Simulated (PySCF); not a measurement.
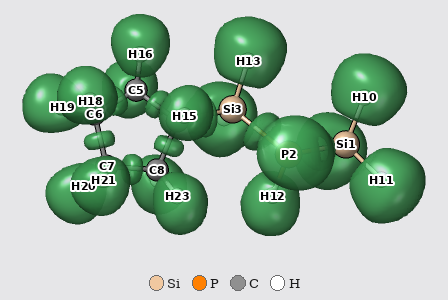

The picture shows: C₅H₁₅PSi₂ (SMILES [SiH3]P[SiH2]C1CCCC1). Isosurface of the electron localisation function at 0.8 (green), seen at a tilt. Core shells and regions of very low density are left out.

Geometry: GFN2-xTB.

All numbers below come from PySCF, PBE0/pcSseg-1, SCF density, gas phase, non-relativistic.

Input file:

```
{"job": {"kind": "nmr", "xc": "PBE0", "basis": "pcSseg-1"}, "charge": 0, "multiplicity": 1}
Si     4.417424     0.050842     0.686725
P      2.442155     1.070185     0.789847
Si     1.216722    -0.180957    -0.597998
C     -0.588183     0.388050    -0.430509
C     -1.556876    -0.296043    -1.390949
C     -2.935713     0.061089    -0.830115
C     -2.735763     0.198744     0.691375
C     -1.221789     0.091355     0.930528
H      4.334751    -1.403684     0.843040
H      4.989270     0.366373    -0.619859
H      5.232670     0.609128     1.764509
H      2.026092     0.446820     1.947312
H      1.720135     0.061179    -1.954325
H      1.306705    -1.624073    -0.324534
H     -0.644683     1.468724    -0.602833
H     -1.427851     0.035209    -2.420056
H     -1.406551    -1.376511    -1.360704
H     -3.269298     1.009851    -1.252569
H     -3.682039    -0.693145    -1.076826
H     -3.271002    -0.578696     1.235941
H     -3.110538     1.161547     1.038336
H     -0.966141    -0.923964     1.242214
H     -0.874249     0.778718     1.701529
```

Run with:

```sh
OMP_NUM_THREADS=1 python probes_run.py task.json out
```

Where are the electrons localised?

The ELF exceeds this value in five regions between bonded C–C atoms (shared pairs), one region between bonded C–Si atoms (shared pairs), 15 regions around hydrogen nuclei and one region on P in which the atom's valence shell and bonds are merged.

Values along some short contacts:
C–C (1.53 Å): the ELF peaks at about 0.95 between the atoms (a shared electron pair). C–Si (1.90 Å): the ELF peaks at about 0.95 between the atoms (a covalent bond).

Cost: the PBE0/pcSseg-1 NMR shielding run behind this (23 atoms in its input) took 1.8 min of wall time on one thread of Arm Neoverse N1, with a peak memory of 1.1 GiB. The host was shared with other jobs, which can slow a run.
